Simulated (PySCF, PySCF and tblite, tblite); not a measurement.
# C4H7N: a path driven as rotation about a bond, and NMR exchange, part 2 of 2

PySCF and tblite. Atoms count from 0. The steps go on from the part before.

### Step 7. Shieldings, saddle of leg 1: BP86/pcSseg-1

What the job is given:

```
{"job": {"kind": "nmr", "xc": "BP86", "basis": "pcSseg-1", "pop": false}, "charge": 0, "multiplicity": 1}
C     -0.701380     0.546453    -1.358030
C     -0.239402     0.095192    -0.204252
C     -0.980037    -0.862551     0.678733
C      1.072478     0.524982     0.330776
N      2.115119    -0.123576     0.082016
H     -1.661382     0.241405    -1.738925
H     -0.135265     1.228711    -1.968658
H     -0.394670    -1.773591     0.795794
H     -1.127684    -0.430826     1.668688
H     -1.947683    -1.110680     0.251050
H      1.028307     1.428621     0.963089
H      2.971599     0.235860     0.499717
```

The log of the run:

```text
coarse grid: 9752 points
cycle   1  E = -211.1937812746  dE =  4.365e-01  |g| = 5.703e-01  |ddm| = 3.114e+00
cycle   2  E = -211.0416633356  dE =  1.521e-01  |g| = 9.750e-01  |ddm| = 1.586e+00
cycle   3  E = -211.2602637398  dE = -2.186e-01  |g| = 2.700e-01  |ddm| = 1.091e+00
cycle   4  E = -211.2778723247  dE = -1.761e-02  |g| = 3.489e-02  |ddm| = 2.227e-01
cycle   5  E = -211.2781023684  dE = -2.300e-04  |g| = 1.767e-02  |ddm| = 4.777e-02
cycle   6  E = -211.2781667076  dE = -6.434e-05  |g| = 7.277e-03  |ddm| = 1.793e-02
cycle   7  E = -211.2781804077  dE = -1.370e-05  |g| = 1.978e-03  |ddm| = 7.966e-03
cycle   8  E = -211.2781814063  dE = -9.986e-07  |g| = 2.426e-04  |ddm| = 2.065e-03
final grid: 93432 points
cycle   9  E = -211.3162514236  dE = -3.359e-05  |g| = 5.630e-03  |ddm| = 2.795e-02
cycle  10  E = -211.3162386902  dE =  1.273e-05  |g| = 9.189e-03  |ddm| = 1.289e-02
cycle  11  E = -211.3162576939  dE = -1.900e-05  |g| = 2.333e-03  |ddm| = 8.471e-03
cycle  12  E = -211.3162590040  dE = -1.310e-06  |g| = 2.591e-04  |ddm| = 1.874e-03
cycle  13  E = -211.3162590490  dE = -4.499e-08  |g| = 2.064e-04  |ddm| = 3.561e-04
cycle  14  E = -211.3162590598  dE = -1.085e-08  |g| = 3.822e-05  |ddm| = 1.839e-04
cycle  15  E = -211.3162590602  dE = -3.636e-10  |g| = 1.110e-05  |ddm| = 4.954e-05
converged SCF energy = -211.3162590602

GIAO shielding tensors (ppm)
atom      isotropic    diamagn.    paramagn.     s11        s22        s33       span
  0 C       68.408     251.708    -183.300    -26.560     80.198    151.586    178.146
  1 C       26.420     261.323    -234.903    -88.228     28.724    138.765    226.993
  2 C      156.187     246.797     -90.611    137.845    150.668    180.047     42.202
  3 C        5.782     252.959    -247.177    -94.230     -1.397    112.972    207.202
  4 N      -99.476     318.926    -418.402   -448.403    -79.712    229.687    678.090
  5 H       26.521      31.005      -4.483     23.992     26.056     29.517      5.525
  6 H       26.733      30.836      -4.103     23.782     26.121     30.297      6.515
  7 H       29.598      29.233       0.365     25.995     28.142     34.657      8.662
  8 H       29.639      29.274       0.364     26.592     27.898     34.427      7.834
  9 H       29.846      30.046      -0.199     26.834     28.566     34.139      7.305
 10 H       22.433      30.244      -7.812     21.567     22.315     23.416      1.849
 11 H       20.416      29.796      -9.380     11.446     23.822     25.979     14.533
```

Wall time 9.9 s (1 thread of AMD EPYC 9R45, shared host); peak memory 0.54 GiB.

In short: HOMO -5.97 eV, LUMO -1.38 eV; dipole 1.73 D.

The fields below are evaluated on a grid from the run's orbitals.

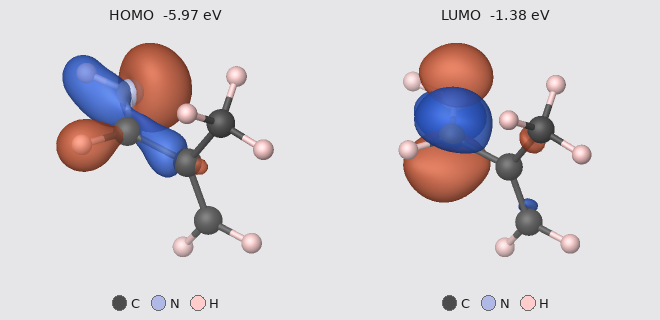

BP86/pcSseg-1 orbitals near the gap, drawn at the value that encloses 70 % of each; the two colours are the two signs.

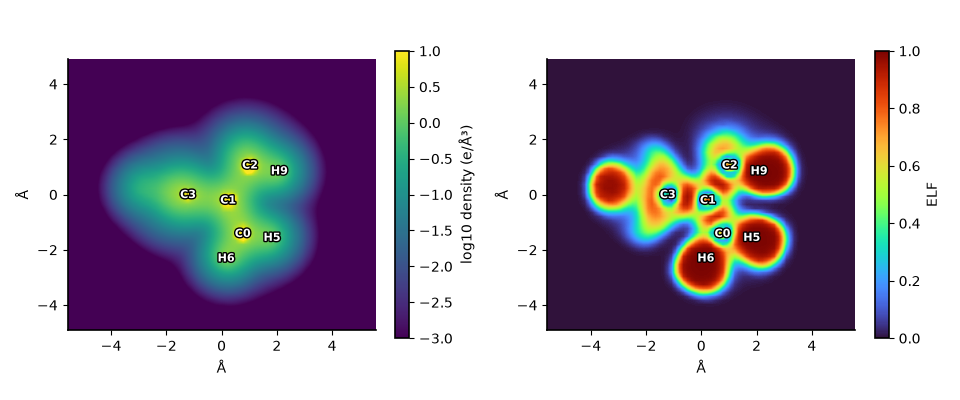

Density (left) and ELF (right) in a plane through or near 7 of the atoms.

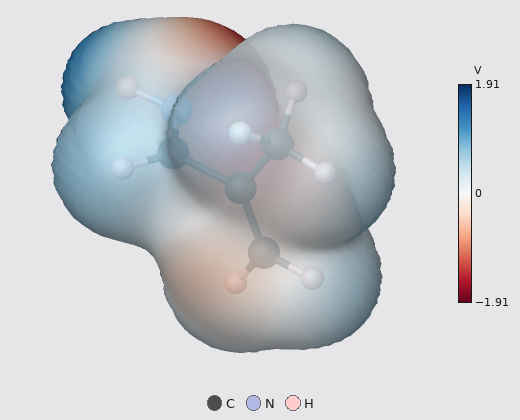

Electrostatic potential on the surface of density 0.002 e/bohr³; red is low, blue high. It runs from -1.91 V near N4 to 1.34 V near H11.

### Step 8. Shieldings, end: BP86/pcSseg-1

What the job is given:

```
{"job": {"kind": "nmr", "xc": "BP86", "basis": "pcSseg-1", "pop": false}, "charge": 0, "multiplicity": 1}
C     -0.521482     0.341979    -1.411069
C     -0.202178    -0.010019    -0.167680
C     -1.156195    -0.690408     0.766856
C      1.134999     0.256381     0.365515
N      2.020720     0.826736    -0.326974
H     -1.498013     0.157714    -1.825540
H      0.205974     0.827661    -2.036731
H     -0.757881    -1.656621     1.076260
H     -1.301999    -0.087729     1.663177
H     -2.120189    -0.846338     0.290555
H      1.286345    -0.080539     1.402490
H      2.914945     0.964932     0.137604
```

The log of the run:

```text
coarse grid: 9752 points
cycle   1  E = -211.2040199580  dE =  4.277e-01  |g| = 5.589e-01  |ddm| = 3.168e+00
cycle   2  E = -211.0643148505  dE =  1.397e-01  |g| = 9.424e-01  |ddm| = 1.806e+00
cycle   3  E = -211.2676989067  dE = -2.034e-01  |g| = 2.692e-01  |ddm| = 1.298e+00
cycle   4  E = -211.2852480209  dE = -1.755e-02  |g| = 3.408e-02  |ddm| = 2.514e-01
cycle   5  E = -211.2854274072  dE = -1.794e-04  |g| = 2.127e-02  |ddm| = 6.440e-02
cycle   6  E = -211.2855438302  dE = -1.164e-04  |g| = 7.922e-03  |ddm| = 2.744e-02
cycle   7  E = -211.2855594861  dE = -1.566e-05  |g| = 2.471e-03  |ddm| = 7.883e-03
cycle   8  E = -211.2855609111  dE = -1.425e-06  |g| = 2.047e-04  |ddm| = 1.972e-03
final grid: 93432 points
cycle   9  E = -211.3241312417  dE = -3.874e-05  |g| = 5.755e-03  |ddm| = 3.320e-02
cycle  10  E = -211.3241183972  dE =  1.284e-05  |g| = 9.368e-03  |ddm| = 1.389e-02
cycle  11  E = -211.3241374046  dE = -1.901e-05  |g| = 2.735e-03  |ddm| = 9.941e-03
cycle  12  E = -211.3241392860  dE = -1.881e-06  |g| = 2.183e-04  |ddm| = 2.545e-03
cycle  13  E = -211.3241393203  dE = -3.422e-08  |g| = 1.208e-04  |ddm| = 3.330e-04
cycle  14  E = -211.3241392976  dE =  2.261e-08  |g| = 5.023e-05  |ddm| = 1.624e-04
cycle  15  E = -211.3241392983  dE = -6.086e-10  |g| = 1.815e-05  |ddm| = 5.234e-05
converged SCF energy = -211.3241392983

GIAO shielding tensors (ppm)
atom      isotropic    diamagn.    paramagn.     s11        s22        s33       span
  0 C       61.089     252.822    -191.733    -40.912     63.009    161.169    202.081
  1 C       35.394     260.534    -225.140    -74.709     32.327    148.565    223.274
  2 C      156.690     247.198     -90.508    142.233    147.425    180.411     38.178
  3 C       13.595     250.459    -236.864    -85.675     15.288    111.173    196.848
  4 N      -90.109     319.437    -409.546   -445.544    -57.510    232.726    678.270
  5 H       26.349      31.160      -4.811     23.697     25.918     29.431      5.734
  6 H       24.813      31.360      -6.547     23.237     23.401     27.800      4.563
  7 H       29.631      29.460       0.171     26.575     27.512     34.807      8.233
  8 H       29.634      29.469       0.165     26.578     27.519     34.804      8.226
  9 H       29.644      29.946      -0.302     26.233     29.092     33.607      7.374
 10 H       23.240      31.291      -8.051     21.316     21.911     26.492      5.177
 11 H       20.523      29.670      -9.147     11.231     24.933     25.404     14.173
```

It took 7.6 s on 1 thread of AMD EPYC 9R45, shared host; peak memory 0.54 GiB.

In short: HOMO -6.04 eV, LUMO -2.27 eV; dipole 1.80 D.

### Step 9. The path in numbers

What the job is given:

```
{"job": {"smiles": "C=C(C)C=N", "charge": 0, "mult": 1, "motion": "rotation", "what": "diene or enone", "atoms": [1, 3], "drives": [{"terms": [["t", [0, 1, 3, 4], 0.25], ["t", [0, 1, 3, 10], 0.25], ["t", [2, 1, 3, 4], 0.25], ["t", [2, 1, 3, 10], 0.25]], "by": 180, "n": 12}], "study": "path", "level": {"kind": "nmr", "xc": "BP86", "basis": "pcSseg-1"}, "fields": [60, 80, 800], "first": 5, "seed": 140, "kind": "path"}, "charge": 0, "multiplicity": 1}
C     -0.868671     0.730410    -1.230746
C     -0.230055     0.109467    -0.240578
C     -0.839439    -0.985839     0.572844
C      1.138386     0.490387     0.099006
N      1.752797    -0.089072     1.034793
H     -1.877656     0.472712    -1.504703
H     -0.405498     1.518148    -1.802016
H     -0.232256    -1.884244     0.486388
H     -0.841486    -0.701146     1.622703
H     -1.854609    -1.197656     0.249069
H      1.558699     1.298619    -0.517817
H      2.700986     0.237529     1.205030
```

The log of the run:

```text
stationary points (kcal/mol above the start)
  n  kind          group   xTB      DFT    lowest mode
  0  minimum      Cs       0.00     0.00      82.5
  1  saddle       C1       4.99     8.93    -118.3
  2  minimum      Cs       1.33     3.99      84.5

GFN2-xTB energies: T/K, barrier G, reaction G (kcal/mol), k forward, k back (1/s)
 150.00     4.74     1.30   7.65e+05   5.91e+07
 200.00     4.82     1.29    4.5e+07   1.17e+09
 250.00     4.91     1.29   5.34e+08   7.17e+09
 298.15     5.00     1.29   2.69e+09   2.36e+10
 350.00     5.11     1.28   9.42e+09   5.97e+10
 400.00     5.22     1.28   2.34e+10   1.17e+11
 500.00     5.47     1.27   8.51e+10   3.06e+11

BP86/pcSseg-1 + D3(BJ) energies: T/K, barrier G, reaction G (kcal/mol), k forward, k back (1/s)
 150.00     8.68     3.95        1.4   7.92e+05
 200.00     8.76     3.95   2.24e+03   4.59e+07
 250.00     8.85     3.94   1.93e+05    5.4e+08
 298.15     8.94     3.94   3.49e+06    2.7e+09
 350.00     9.05     3.94   3.28e+07    9.4e+09
 400.00     9.16     3.93   1.65e+08   2.33e+10
 500.00     9.40     3.92   1.62e+09    8.4e+10
```

Barriers by level (kcal/mol; entropies in cal/(mol K)). Zero-point and thermal terms come from xTB in every row. ΔG‡ leaves symmetry out; the rate counts equivalent paths (a factor of 2); effective ΔG‡, where given, is the barrier that would give that rate by Eyring's equation alone:

```csv
level,ΔE‡,with zero-point,ΔH‡,ΔS‡,ΔG‡ (298 K),ΔE of reaction,k at 298 K (1/s),effective ΔG‡
GFN2-xTB,4.99,4.60,4.20,-2.7,5.00,1.33,2.7e+09,4.59
BP86/pcSseg-1 + D3(BJ),8.93,8.54,8.13,-2.7,8.94,3.99,3.5e+06,8.53
```

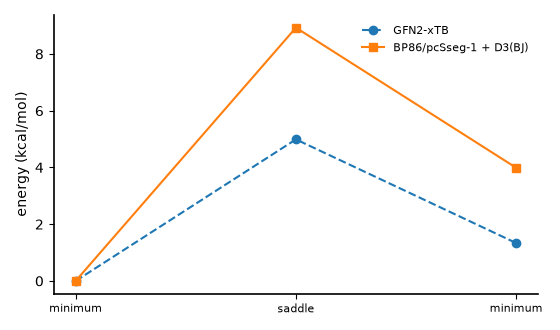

The xTB stationary points, at both levels.

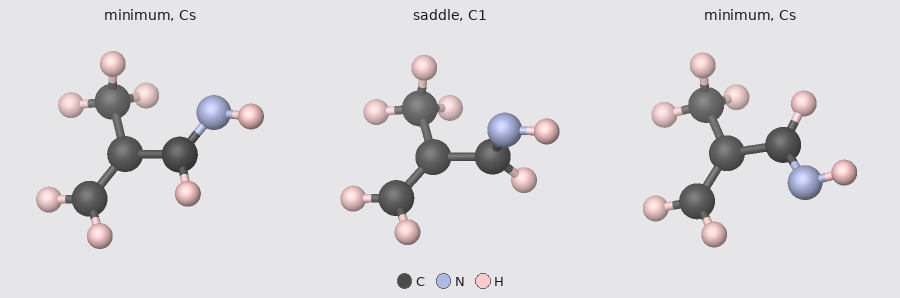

The stationary points in order.

Sites that the driver pairs across this motion, and where their lines would merge (no couplings; faster rotations or exchange between molecules can average them sooner):

```csv
nucleus,sites: shielding (ppm),proton frequency (MHz),spread (Hz),coalescence (K),lines at 298 K
¹³C,C0: 51.6; C0 (end): 61.1,800,1902,not given,–
¹³C,C1: 26.0; C1 (end): 35.4,800,1884,not given,–
¹H,H6: 26.12; H6 (end): 24.81,800,1045,not given,–
¹³C,C2: 161.2; C2 (end): 156.7,800,901,not given,–
¹³C,C3: 10.3; C3 (end): 13.6,800,655,not given,–
¹H,H5: 25.63; H5 (end): 26.35,800,572,not given,–
¹⁵N,N4: -95.8; N4 (end): -90.1,800,458,not given,–
¹H,H11: 20.34; H11 (end): 20.52,800,144,not given,–
```

A dash: the driver gave no coalescence for this row (it judged the minor form too scarce).

Rows that set an atom against itself at the end compare its shielding in the two forms.

### Step 10. Outcome

This closing draws on all 2 parts.

| quantity | value |
| --- | --- |
| barrier (BP86/pcSseg-1 + D3(BJ)) | ΔE‡ 8.9, ΔG‡(298 K) 8.9 kcal/mol |
| barrier (GFN2-xTB) | ΔE‡ 5.0 kcal/mol |
| rate at 298 K | 3.5e+06 s⁻¹ |
| end of the path | 4.0 kcal/mol from the start |

**Reading.** DFT puts the top 8.9 kcal/mol above the start (xTB: 5.0); the rate from the DFT barrier is 3.5e+06 s⁻¹ at 298 K. An error of 1.4 kcal/mol changes that rate tenfold.
